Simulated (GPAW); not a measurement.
# Settings that the conductance of a Zr chain with one S atom in line needs, part 2 of 4

Wanted: a convergence study of zero-bias transport through a Zr chain with one S atom in line, with run times.

GPAW 26.7.0; GPAW LCAO, PAW setups; Landauer transmission from Green's functions with principal layers (ASE), zero bias.

So far, transmission at the Fermi level (one spin): step 2 (base settings) 2.10; step 3 (k-points along the lead 22, n lead 2, period 5.2 Å) 1.91; step 4 (k-points along the lead 15, n lead 3, period 7.8 Å) 1.66.

**7. Varying the width of the vacuum box**

The images of the wire across the vacuum must not overlap or polarise each other.

This step: GPAW LCAO, PAW setups; Landauer transmission from Green's functions with principal layers (ASE), zero bias (GPAW 26.7.0).

The cell differs from the one that the last finished run ended in (a 9.000 → 5.000 Å, b 9.000 → 5.000 Å).

run.py reads:

```python
import json
import numpy as np
from ase import Atoms
from ase.transport.calculators import TransportCalculator
from gpaw import GPAW, FermiDirac
from gpaw.lcao.tools import get_lcao_hamiltonian
from scipy.linalg import eigh

# The junction with lead layers at both ends, along the third cell vector
device = Atoms(
    ['Zr', 'Zr', 'Zr', 'Zr', 'Zr', 'Zr', 'S', 'Zr', 'Zr', 'Zr', 'Zr', 'Zr', 'Zr'],
    positions=[
        [2.50000, 2.50000, 1.30000],
        [2.50000, 2.50000, 3.90000],
        [2.50000, 2.50000, 6.50000],
        [2.50000, 2.50000, 9.10000],
        [2.50000, 2.50000, 11.70000],
        [2.50000, 2.50000, 14.30000],
        [2.50000, 2.50000, 16.48750],
        [2.50000, 2.50000, 18.67500],
        [2.50000, 2.50000, 21.27500],
        [2.50000, 2.50000, 23.87500],
        [2.50000, 2.50000, 26.47500],
        [2.50000, 2.50000, 29.07500],
        [2.50000, 2.50000, 31.67500]],
    cell=[[5.0, 0.0, 0.0], [0.0, 5.0, 0.0], [0.0, 0.0, 32.975]],
    pbc=True)

# One principal layer of the lead: the first 4 atoms of the device
lead = Atoms(
    ['Zr', 'Zr', 'Zr', 'Zr'],
    positions=[
        [2.50000, 2.50000, 1.30000],
        [2.50000, 2.50000, 3.90000],
        [2.50000, 2.50000, 6.50000],
        [2.50000, 2.50000, 9.10000]],
    cell=[[5.0, 0.0, 0.0], [0.0, 5.0, 0.0], [0.0, 0.0, 10.4]],
    pbc=True)

settings = dict(mode='lcao', basis='dzp', xc='LDA', h=0.2,
                occupations=FermiDirac(0.1), maxiter=250,
                mixer=dict(beta=0.1, nmaxold=8, weight=100.0),
                convergence=dict(density=0.0001))
energies = np.arange(-2, 2 + 1e-9, 0.05)
eta = 0.0001
n1, n2 = 1, 1
# k and -k transmit alike, so half of the mesh across the current serves
mesh = [(i, j) for i in range(n1) for j in range(n2) if (i, j) <= (-i % n1, -j % n2)]
weights = np.array([1 if (i, j) == (-i % n1, -j % n2) else 2 for i, j in mesh]) / (n1 * n2)

# [... helper functions left out ...]
fermi_lead = ground_state(lead, (1, 1, 11), 'lead.txt')
fermi_device = ground_state(device, (1, 1, 3), 'device.txt')
# [... loop over the mesh left out, but for ...]
        # Shift the lead onto the potential of the device's first layer
        shift = ((H[:, 0, 0] - H0[:, 0, 0]) / S0[0, 0]).real.mean()
# [...]
kT = 8.617333e-5 * 77
bias = [0.1, 0.2, 0.5, 1.0, 1.5, 2.0]
# [... integrals and printing left out ...]
```

The run is started by

```sh
$ OMP_NUM_THREADS=1 OPENBLAS_NUM_THREADS=2 python run.py
```

What it wrote:

```text
basis functions: device 361, principal layer 116
Fermi level: lead 0.7417 eV, device 0.6745 eV; lead shifted by -0.0023 eV
largest coupling past the next layer 9.96e-06 eV, largest misfit of the first layer 0.057 eV
  E-E_F (eV)   T (one spin)  [channel counts left out]
    -2.000    1.3270e-01
    -1.950    1.2808e-01
    -1.900    1.2223e-01
    -1.850    1.1528e-01
    -1.800    1.0743e-01
    -1.750    9.8919e-02
    -1.700    9.0107e-02
    -1.650    8.1406e-02
    -1.600    7.3274e-02
    -1.550    6.6189e-02
    -1.500    6.0553e-02
    -1.450    9.0547e-02
    -1.400    1.5252e-01
    -1.350    2.1138e-01
    -1.300    2.6293e-01
    -1.250    3.0791e-01
[...]
1.650    2.1771e+00
     1.700    2.1578e+00
     1.750    2.1365e+00
     1.800    2.1131e+00
     1.850    2.0872e+00
     1.900    2.0588e+00
     1.950    2.0318e+00
     2.000    2.0806e+00
conductance at 77 K: 2.4238 G0 a cell; thermopower -0.002854 uV/K
current from the zero-bias T(E) at 0.1 V: 18.769 uA
current from the zero-bias T(E) at 0.2 V: 37.485 uA
current from the zero-bias T(E) at 0.5 V: 92.952 uA
current from the zero-bias T(E) at 1.0 V: 182.37 uA
current from the zero-bias T(E) at 1.5 V: 265.85 uA
current from the zero-bias T(E) at 2.0 V: 340.86 uA
```

It took 4.1 min on 2 threads of Intel Xeon 6975P-C (Granite Rapids), shared host; peak memory 0.92 GiB.

This step gave:

| Property | Result |
| --- | --- |
| conductance | 2.424 G₀ |
| largest coupling past the next principal layer | 9.96e-6 eV |
| largest misfit of the first principal layer | 0.05728 eV |
| shift that aligns the lead | -0.002301 eV |
| basis functions of a principal layer | 116 |
| transmission at the Fermi level (one spin) | 2.424 |

One spin. Transmission, zone mean against energy, zero at the Fermi level:

| energy (eV) | transmission, zone mean |
| --- | --- |
| -2.0000 | 0.133 |
| -1.7500 | 0.0989 |
| -1.5000 | 0.0606 |
| -1.2500 | 0.308 |
| -1.0000 | 1.20 |
| -0.7500 | 1.81 |
| -0.5000 | 2.18 |
| -0.2500 | 2.35 |
| 0.0000 | 2.42 |
| 0.2500 | 2.37 |
| 0.5000 | 2.31 |
| 0.7500 | 2.32 |
| 1.0000 | 2.32 |
| 1.2500 | 2.27 |
| 1.5000 | 2.22 |
| 1.7500 | 2.14 |
| 2.0000 | 2.08 |

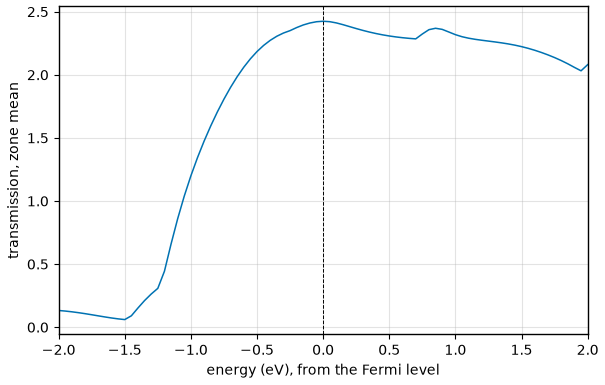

Transmission, zone mean, plotted against energy.

Not self-consistent under bias; the bias window is split evenly. Table of current through one cell, from the zero-bias transmission by bias:

| bias (V) | current through one cell, from the zero-bias transmission (μA) |
| --- | --- |
| 0.100 | 18.8 |
| 0.200 | 37.5 |
| 0.500 | 93.0 |
| 1.000 | 182 |
| 1.500 | 266 |
| 2.000 | 341 |

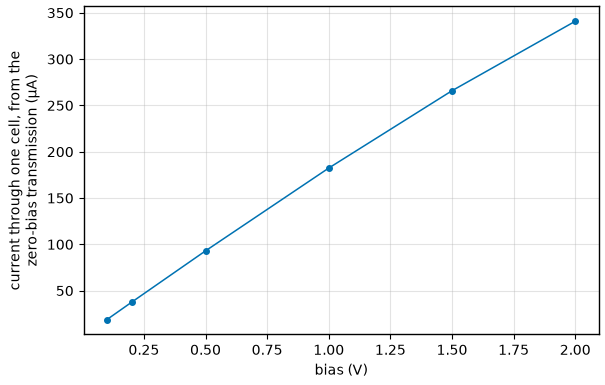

Current through one cell, from the zero-bias transmission against bias.

The conductance, 2.42 G₀, lies 15 % above that of the base run.

**8. Varying the width of the vacuum box, box 6 × 6 Å**

The cell differs from the one that the last finished run ended in (a 5.000 → 6.000 Å, b 5.000 → 6.000 Å).

run.py: that of step 7 with these lines changed.

```diff
@@ -12,16 +12,16 @@
     positions=[
-        [2.50000, 2.50000, 1.30000],
-        [2.50000, 2.50000, 3.90000],
-        [2.50000, 2.50000, 6.50000],
-        [2.50000, 2.50000, 9.10000],
-        [2.50000, 2.50000, 11.70000],
-        [2.50000, 2.50000, 14.30000],
-        [2.50000, 2.50000, 16.48750],
-        [2.50000, 2.50000, 18.67500],
-        [2.50000, 2.50000, 21.27500],
-        [2.50000, 2.50000, 23.87500],
-        [2.50000, 2.50000, 26.47500],
-        [2.50000, 2.50000, 29.07500],
-        [2.50000, 2.50000, 31.67500]],
-    cell=[[5.0, 0.0, 0.0], [0.0, 5.0, 0.0], [0.0, 0.0, 32.975]],
+        [3.00000, 3.00000, 1.30000],
+        [3.00000, 3.00000, 3.90000],
+        [3.00000, 3.00000, 6.50000],
+        [3.00000, 3.00000, 9.10000],
+        [3.00000, 3.00000, 11.70000],
+        [3.00000, 3.00000, 14.30000],
+        [3.00000, 3.00000, 16.48750],
+        [3.00000, 3.00000, 18.67500],
+        [3.00000, 3.00000, 21.27500],
+        [3.00000, 3.00000, 23.87500],
+        [3.00000, 3.00000, 26.47500],
+        [3.00000, 3.00000, 29.07500],
+        [3.00000, 3.00000, 31.67500]],
+    cell=[[6.0, 0.0, 0.0], [0.0, 6.0, 0.0], [0.0, 0.0, 32.975]],
     pbc=True)
@@ -32,7 +32,7 @@
     positions=[
-        [2.50000, 2.50000, 1.30000],
-        [2.50000, 2.50000, 3.90000],
-        [2.50000, 2.50000, 6.50000],
-        [2.50000, 2.50000, 9.10000]],
-    cell=[[5.0, 0.0, 0.0], [0.0, 5.0, 0.0], [0.0, 0.0, 10.4]],
+        [3.00000, 3.00000, 1.30000],
+        [3.00000, 3.00000, 3.90000],
+        [3.00000, 3.00000, 6.50000],
+        [3.00000, 3.00000, 9.10000]],
+    cell=[[6.0, 0.0, 0.0], [0.0, 6.0, 0.0], [0.0, 0.0, 10.4]],
     pbc=True)
```

What it wrote:

```text
basis functions: device 361, principal layer 116
Fermi level: lead -0.3974 eV, device -0.4581 eV; lead shifted by 0.0076 eV
largest coupling past the next layer 9.79e-06 eV, largest misfit of the first layer 0.034 eV
  E-E_F (eV)   T (one spin)  [channel counts left out]
    -2.000    1.3977e-01
    -1.950    1.4039e-01
    -1.900    1.3901e-01
    -1.850    1.3552e-01
    -1.800    1.3015e-01
    -1.750    1.2316e-01
    -1.700    1.1489e-01
    -1.650    1.0575e-01
    -1.600    9.6155e-02
    -1.550    8.6489e-02
    -1.500    7.7083e-02
    -1.450    3.0234e-01
    -1.400    4.2515e-01
    -1.350    5.2977e-01
    -1.300    6.8518e-01
    -1.250    9.1369e-01
[...]
1.650    1.7885e+00
     1.700    1.7365e+00
     1.750    1.6827e+00
     1.800    1.6268e+00
     1.850    1.5682e+00
     1.900    1.5049e+00
     1.950    1.4345e+00
     2.000    1.3525e+00
conductance at 77 K: 2.2875 G0 a cell; thermopower -0.2902 uV/K
current from the zero-bias T(E) at 0.1 V: 17.712 uA
current from the zero-bias T(E) at 0.2 V: 35.421 uA
current from the zero-bias T(E) at 0.5 V: 88.501 uA
current from the zero-bias T(E) at 1.0 V: 175.23 uA
current from the zero-bias T(E) at 1.5 V: 257.72 uA
current from the zero-bias T(E) at 2.0 V: 335.71 uA
```

Elapsed: 2.5 min, on 2 threads; peak memory 0.96 GiB.

Numbers from this step:

| Property | Result |
| --- | --- |
| conductance | 2.288 G₀ |
| largest coupling past the next principal layer | 9.79e-6 eV |
| largest misfit of the first principal layer | 0.03368 eV |
| shift that aligns the lead | 0.007616 eV |
| transmission at the Fermi level (one spin) | 2.288 |

One spin. Table of transmission, zone mean by energy, zero at the Fermi level:

| energy (eV) | transmission, zone mean |
| --- | --- |
| -2.0000 | 0.140 |
| -1.7500 | 0.123 |
| -1.5000 | 0.0771 |
| -1.2500 | 0.914 |
| -1.0000 | 1.65 |
| -0.7500 | 1.92 |
| -0.5000 | 2.10 |
| -0.2500 | 2.24 |
| 0.0000 | 2.29 |
| 0.2500 | 2.33 |
| 0.3000 | 2.33 |
| 0.5000 | 2.26 |
| 0.7500 | 2.23 |
| 1.0000 | 2.21 |
| 1.2500 | 2.12 |
| 1.5000 | 1.93 |
| 1.7500 | 1.68 |
| 2.0000 | 1.35 |

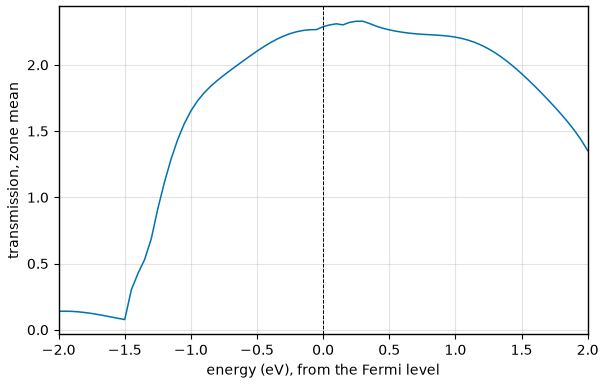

Transmission, zone mean against energy.

Not self-consistent under bias; the bias window is split evenly. Current through one cell, from the zero-bias transmission against bias:

| bias (V) | current through one cell, from the zero-bias transmission (μA) |
| --- | --- |
| 0.100 | 17.7 |
| 0.200 | 35.4 |
| 0.500 | 88.5 |
| 1.000 | 175 |
| 1.500 | 258 |
| 2.000 | 336 |

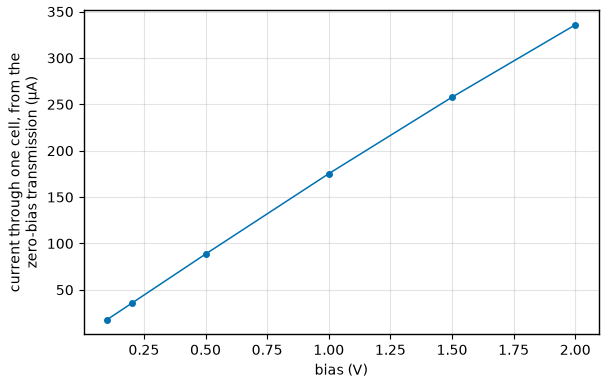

Current through one cell, from the zero-bias transmission against bias.

The conductance, 2.29 G₀, lies 8.6 % above that of the base run.

**9. Varying the width of the vacuum box, box 7.5 × 7.5 Å**

The cell differs from the one that the last finished run ended in (a 6.000 → 7.500 Å, b 6.000 → 7.500 Å).

run.py: that of step 8 with these lines changed.

```diff
@@ -12,16 +12,16 @@
     positions=[
-        [3.00000, 3.00000, 1.30000],
-        [3.00000, 3.00000, 3.90000],
-        [3.00000, 3.00000, 6.50000],
-        [3.00000, 3.00000, 9.10000],
-        [3.00000, 3.00000, 11.70000],
-        [3.00000, 3.00000, 14.30000],
-        [3.00000, 3.00000, 16.48750],
-        [3.00000, 3.00000, 18.67500],
-        [3.00000, 3.00000, 21.27500],
-        [3.00000, 3.00000, 23.87500],
-        [3.00000, 3.00000, 26.47500],
-        [3.00000, 3.00000, 29.07500],
-        [3.00000, 3.00000, 31.67500]],
-    cell=[[6.0, 0.0, 0.0], [0.0, 6.0, 0.0], [0.0, 0.0, 32.975]],
+        [3.75000, 3.75000, 1.30000],
+        [3.75000, 3.75000, 3.90000],
+        [3.75000, 3.75000, 6.50000],
+        [3.75000, 3.75000, 9.10000],
+        [3.75000, 3.75000, 11.70000],
+        [3.75000, 3.75000, 14.30000],
+        [3.75000, 3.75000, 16.48750],
+        [3.75000, 3.75000, 18.67500],
+        [3.75000, 3.75000, 21.27500],
+        [3.75000, 3.75000, 23.87500],
+        [3.75000, 3.75000, 26.47500],
+        [3.75000, 3.75000, 29.07500],
+        [3.75000, 3.75000, 31.67500]],
+    cell=[[7.5, 0.0, 0.0], [0.0, 7.5, 0.0], [0.0, 0.0, 32.975]],
     pbc=True)
@@ -32,7 +32,7 @@
     positions=[
-        [3.00000, 3.00000, 1.30000],
-        [3.00000, 3.00000, 3.90000],
-        [3.00000, 3.00000, 6.50000],
-        [3.00000, 3.00000, 9.10000]],
-    cell=[[6.0, 0.0, 0.0], [0.0, 6.0, 0.0], [0.0, 0.0, 10.4]],
+        [3.75000, 3.75000, 1.30000],
+        [3.75000, 3.75000, 3.90000],
+        [3.75000, 3.75000, 6.50000],
+        [3.75000, 3.75000, 9.10000]],
+    cell=[[7.5, 0.0, 0.0], [0.0, 7.5, 0.0], [0.0, 0.0, 10.4]],
     pbc=True)
```

What it wrote:

```text
basis functions: device 361, principal layer 116
Fermi level: lead -1.4086 eV, device -1.4747 eV; lead shifted by 0.0051 eV
largest coupling past the next layer 9.78e-06 eV, largest misfit of the first layer 0.024 eV
  E-E_F (eV)   T (one spin)  channels
    -2.000    1.3021e-01    1.0000
    -1.950    1.3649e-01    1.0000
    -1.900    1.4157e-01    1.0000
[...]
1.950    5.5230e-01    2.0000
     2.000    5.3487e-01    2.0000
conductance at 77 K: 2.1408 G0 a cell; thermopower -0.3115 uV/K
current from the zero-bias T(E) at 0.1 V: 16.635 uA
current from the zero-bias T(E) at 0.2 V: 33.411 uA
current from the zero-bias T(E) at 0.5 V: 84.241 uA
current from the zero-bias T(E) at 1.0 V: 166.98 uA
current from the zero-bias T(E) at 1.5 V: 245.38 uA
current from the zero-bias T(E) at 2.0 V: 315.87 uA
```

The job ended after 2 min (2 threads; peak memory 1.1 GiB).

The conductance, 2.14 G₀, lies 1.7 % above that of the base run.

**10. Varying the width of the vacuum box, box 11 × 11 Å**

The cell differs from the one that the last finished run ended in (a 7.500 → 11.000 Å, b 7.500 → 11.000 Å).

run.py: that of step 9 with these lines changed.

```diff
@@ -12,16 +12,16 @@
     positions=[
-        [3.75000, 3.75000, 1.30000],
-        [3.75000, 3.75000, 3.90000],
-        [3.75000, 3.75000, 6.50000],
-        [3.75000, 3.75000, 9.10000],
-        [3.75000, 3.75000, 11.70000],
-        [3.75000, 3.75000, 14.30000],
-        [3.75000, 3.75000, 16.48750],
-        [3.75000, 3.75000, 18.67500],
-        [3.75000, 3.75000, 21.27500],
-        [3.75000, 3.75000, 23.87500],
-        [3.75000, 3.75000, 26.47500],
-        [3.75000, 3.75000, 29.07500],
-        [3.75000, 3.75000, 31.67500]],
-    cell=[[7.5, 0.0, 0.0], [0.0, 7.5, 0.0], [0.0, 0.0, 32.975]],
+        [5.50000, 5.50000, 1.30000],
+        [5.50000, 5.50000, 3.90000],
+        [5.50000, 5.50000, 6.50000],
+        [5.50000, 5.50000, 9.10000],
+        [5.50000, 5.50000, 11.70000],
+        [5.50000, 5.50000, 14.30000],
+        [5.50000, 5.50000, 16.48750],
+        [5.50000, 5.50000, 18.67500],
+        [5.50000, 5.50000, 21.27500],
+        [5.50000, 5.50000, 23.87500],
+        [5.50000, 5.50000, 26.47500],
+        [5.50000, 5.50000, 29.07500],
+        [5.50000, 5.50000, 31.67500]],
+    cell=[[11.0, 0.0, 0.0], [0.0, 11.0, 0.0], [0.0, 0.0, 32.975]],
     pbc=True)
@@ -32,7 +32,7 @@
     positions=[
-        [3.75000, 3.75000, 1.30000],
-        [3.75000, 3.75000, 3.90000],
-        [3.75000, 3.75000, 6.50000],
-        [3.75000, 3.75000, 9.10000]],
-    cell=[[7.5, 0.0, 0.0], [0.0, 7.5, 0.0], [0.0, 0.0, 10.4]],
+        [5.50000, 5.50000, 1.30000],
+        [5.50000, 5.50000, 3.90000],
+        [5.50000, 5.50000, 6.50000],
+        [5.50000, 5.50000, 9.10000]],
+    cell=[[11.0, 0.0, 0.0], [0.0, 11.0, 0.0], [0.0, 0.0, 10.4]],
     pbc=True)
```

What it wrote:

```text
basis functions: device 361, principal layer 116
Fermi level: lead -2.4949 eV, device -2.5654 eV; lead shifted by 0.0044 eV
largest coupling past the next layer 9.77e-06 eV, largest misfit of the first layer 0.024 eV
  E-E_F (eV)   T (one spin)  channels
    -2.000    1.2568e-01    1.0000
    -1.950    1.3272e-01    1.0000
    -1.900    1.3879e-01    1.0000
[...]
1.950    5.4570e-01    2.0000
     2.000    5.2944e-01    2.0000
conductance at 77 K: 2.0949 G0 a cell; thermopower -0.327 uV/K
current from the zero-bias T(E) at 0.1 V: 16.28 uA
current from the zero-bias T(E) at 0.2 V: 32.712 uA
current from the zero-bias T(E) at 0.5 V: 82.454 uA
current from the zero-bias T(E) at 1.0 V: 162.78 uA
current from the zero-bias T(E) at 1.5 V: 237.34 uA
current from the zero-bias T(E) at 2.0 V: 300.29 uA
```

Run time: 1.7 min. Hardware: 2 threads; peak memory 1.8 GiB.

The conductance, 2.09 G₀, lies 0.5 % below that of the base run.

**11. Width of the vacuum box, box 13 × 13 Å**

The cell differs from the one that the last finished run ended in (a 11.000 → 13.000 Å, b 11.000 → 13.000 Å).

run.py: that of step 10 with these lines changed.

```diff
@@ -12,16 +12,16 @@
     positions=[
-        [5.50000, 5.50000, 1.30000],
-        [5.50000, 5.50000, 3.90000],
-        [5.50000, 5.50000, 6.50000],
-        [5.50000, 5.50000, 9.10000],
-        [5.50000, 5.50000, 11.70000],
-        [5.50000, 5.50000, 14.30000],
-        [5.50000, 5.50000, 16.48750],
-        [5.50000, 5.50000, 18.67500],
-        [5.50000, 5.50000, 21.27500],
-        [5.50000, 5.50000, 23.87500],
-        [5.50000, 5.50000, 26.47500],
-        [5.50000, 5.50000, 29.07500],
-        [5.50000, 5.50000, 31.67500]],
-    cell=[[11.0, 0.0, 0.0], [0.0, 11.0, 0.0], [0.0, 0.0, 32.975]],
+        [6.50000, 6.50000, 1.30000],
+        [6.50000, 6.50000, 3.90000],
+        [6.50000, 6.50000, 6.50000],
+        [6.50000, 6.50000, 9.10000],
+        [6.50000, 6.50000, 11.70000],
+        [6.50000, 6.50000, 14.30000],
+        [6.50000, 6.50000, 16.48750],
+        [6.50000, 6.50000, 18.67500],
+        [6.50000, 6.50000, 21.27500],
+        [6.50000, 6.50000, 23.87500],
+        [6.50000, 6.50000, 26.47500],
+        [6.50000, 6.50000, 29.07500],
+        [6.50000, 6.50000, 31.67500]],
+    cell=[[13.0, 0.0, 0.0], [0.0, 13.0, 0.0], [0.0, 0.0, 32.975]],
     pbc=True)
@@ -32,7 +32,7 @@
     positions=[
-        [5.50000, 5.50000, 1.30000],
-        [5.50000, 5.50000, 3.90000],
-        [5.50000, 5.50000, 6.50000],
-        [5.50000, 5.50000, 9.10000]],
-    cell=[[11.0, 0.0, 0.0], [0.0, 11.0, 0.0], [0.0, 0.0, 10.4]],
+        [6.50000, 6.50000, 1.30000],
+        [6.50000, 6.50000, 3.90000],
+        [6.50000, 6.50000, 6.50000],
+        [6.50000, 6.50000, 9.10000]],
+    cell=[[13.0, 0.0, 0.0], [0.0, 13.0, 0.0], [0.0, 0.0, 10.4]],
     pbc=True)
```

What it wrote:

```text
basis functions: device 361, principal layer 116
Fermi level: lead -2.8014 eV, device -2.8703 eV; lead shifted by 0.0059 eV
largest coupling past the next layer 9.77e-06 eV, largest misfit of the first layer 0.023 eV
  E-E_F (eV)   T (one spin)  [channel counts left out]
    -2.000    1.2523e-01
    -1.950    1.3236e-01
    -1.900    1.3854e-01
[...]
1.950    5.4496e-01
     2.000    5.2854e-01
conductance at 77 K: 2.0949 G0 a cell; thermopower -0.3572 uV/K
current from the zero-bias T(E) at 0.1 V: 16.285 uA
current from the zero-bias T(E) at 0.2 V: 32.717 uA
current from the zero-bias T(E) at 0.5 V: 82.451 uA
current from the zero-bias T(E) at 1.0 V: 162.68 uA
current from the zero-bias T(E) at 1.5 V: 237.1 uA
current from the zero-bias T(E) at 2.0 V: 299.86 uA
```

The job ended after 2 min (2 threads; peak memory 2 GiB).

One spin. Table of transmission, zone mean by energy, zero at the Fermi level:

| energy (eV) | transmission, zone mean |
| --- | --- |
| -2.0000 | 0.125 |
| -1.7500 | 0.150 |
| -1.5000 | 0.212 |
| -1.2500 | 0.878 |
| -1.0000 | 1.36 |
| -0.7500 | 1.79 |
| -0.5000 | 1.97 |
| -0.2500 | 2.06 |
| 0.0000 | 2.09 |
| 0.2000 | 2.22 |
| 0.2500 | 2.19 |
| 0.5000 | 2.05 |
| 0.7500 | 1.83 |
| 1.0000 | 1.37 |
| 1.2500 | 0.688 |
| 1.5000 | 0.653 |
| 1.7500 | 0.601 |
| 2.0000 | 0.529 |

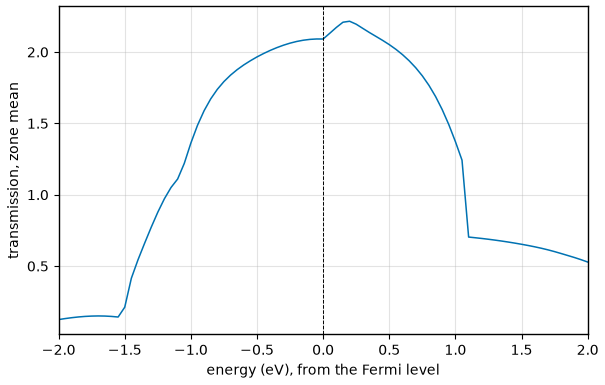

Transmission, zone mean against energy.

The conductance, 2.09 G₀, lies 0.5 % below that of the base run.

[end of part 2 of 4]

[Logs are printed without paths, hosts, clocks, repeated set-up lines and the standing remarks that a program may print on its own settings, such as how far it seeks lower states.]

[Hosts, paths, dates, database ids (printed as entryN), source tags and the programs' standing remarks are cut or masked in the printed files.]
